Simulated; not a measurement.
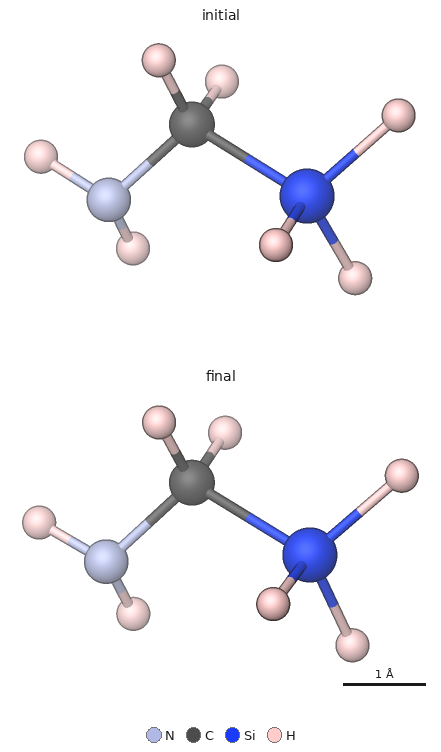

The structure of CH7NSi (coarse preliminary run) before (top) and after (bottom) a relaxation, at one scale.

Style: ball-and-stick. Shown at a tilt.

The start comes from a force field.

All numbers below come from an electronic-structure code, RKS PBE-D4/def2-SVP.

The input:
```yaml
crystal:
  periodic: [false, false, false]
  atoms:
    - {symbol: N, position_ang: [-1.291200, 0.511400, -0.506500]}
    - {symbol: C, position_ang: [0.115000, 0.559800, -0.356200]}
    - {symbol: Si, position_ang: [0.679100, -0.756500, 0.815900]}
    - {symbol: H, position_ang: [-1.561900, -0.295300, -0.981700]}
    - {symbol: H, position_ang: [-1.610100, 1.305900, -1.163700]}
    - {symbol: H, position_ang: [0.425800, 1.560700, 0.016600]}
    - {symbol: H, position_ang: [0.614900, 0.424000, -1.330500]}
    - {symbol: H, position_ang: [0.331200, -2.085000, 0.339100]}
    - {symbol: H, position_ang: [0.181000, -0.534600, 2.244200]}
    - {symbol: H, position_ang: [2.199200, -0.741400, 0.925700]}
basis:
  gaussian: {orbitals: def2-SVP}
hamiltonian: {xc: pbe, dispersion: d4}
relax: {f_tol: 0.03, max_steps: 200}
```

Command:
```bash
dft run in.yaml --threads 2 --pin off --events-out ev --progress --plain --max-ram 4352MiB
```

Question: Summarise the run.

Answer: Over 5 geometry steps the energy falls by 6.76 kcal/mol. The largest force component goes from 3.6 to 0.014 eV/Å. The largest move after the best rigid fit is that of H7, 0.13 Å. By element the largest moves are H 0.13 Å, Si 0.05 Å, C 0.04 Å, N 0.04 Å. Near-neighbour distances that change, for instance: C2–Si3 1.851 → 1.906 Å, Si3–H8 1.454 → 1.508 Å, N1–H4 0.975 → 1.028 Å, N1–H5 1.079 → 1.028 Å. Among the angles between lasting bonds that change: N1–C2–H7 110.6° → 116.4°, H9–Si3–H10 104.8° → 109.3°, Si3–C2–H6 110.0° → 106.2°.

Run time: the run behind this (10 atoms in its input) needed 6.5 s of wall time on 2 threads of Arm Neoverse V2. The host was shared, so the time is rough. The program was a development build.
